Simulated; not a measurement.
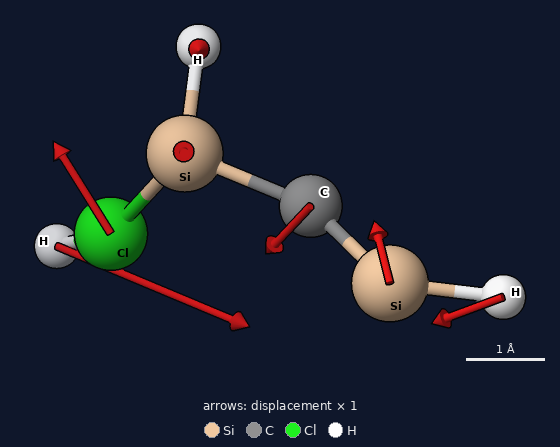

This is a relaxation of CH3ClSi2. The starting structure is drawn; red arrows show the displacements, at their true length. The two geometries are superimposed by the best rigid fit.

The picture is a ball-and-stick view, seen at a tilt.



The calculation used an electronic-structure code, RKS PBE-D4/def2-SVP.

Input file:
```yaml
crystal:
  periodic: [false, false, false]
  atoms:
    - {symbol: Si, position_ang: [-1.414846, 1.408565, -0.980894]}
    - {symbol: C, position_ang: [-0.593144, 0.350662, -0.043393]}
    - {symbol: Si, position_ang: [0.879369, -0.582842, 0.450412]}
    - {symbol: Cl, position_ang: [1.043198, -2.382373, -0.542937]}
    - {symbol: H, position_ang: [-2.801280, 1.928906, -0.958537]}
    - {symbol: H, position_ang: [0.763093, -0.897706, 1.894736]}
    - {symbol: H, position_ang: [1.255703, -3.688456, -0.676683]}
basis:
  gaussian: {orbitals: def2-SVP}
hamiltonian: {xc: pbe, dispersion: d4}
relax: {f_tol: 0.03, max_steps: 250}
```

Launched with:
```bash
dft run in.yaml --threads 2 --pin off --events-out ev --progress --plain --max-ram 4352MiB
```

Which element moves most?

Answer. Hydrogen: up to 3.22 Å, against 1.44 Å for chlorine.

What did the optimiser do to the structure, and how much energy did it gain?

Answer. The largest move after the best rigid fit is that of H7, 3.22 Å. Largest moves by element: H 3.22 Å, Cl 1.44 Å, C 1.15 Å, Si 0.95 Å. Near-neighbour distances that change, for instance: C2–H7 4.487 → 1.104 Å, Cl4–H7 1.330 → 3.623 Å, Si1–Si3 3.358 → 2.929 Å, Si1–C2 1.635 → 1.863 Å. New bonds form: C2–H7 (4.49 → 1.10 Å). Bonds break: Cl4–H7 (1.33 → 3.62 Å). Among the angles between lasting bonds that change: Si1–C2–Si3 153.9° → 108.9°, C2–Si1–H5 133.6° → 95.0°, C2–Si3–H6 108.1° → 123.2°. Over 45 accepted moves (47 points after the start) the energy falls by 468.5 kJ/mol. The largest force component goes from 4.8 to 0.02 eV/Å. The line search rejected the trial steps at points 11, 15 of the run, counted from 0. The forces were under the threshold at step 26 (counted from 0), but the run went on from there.

Time and hardware: the run behind this (7 atoms in its input) took 95 s (wall time) on 2 threads of Intel Xeon Platinum 8259CL. The host was shared, and the program was a development build.
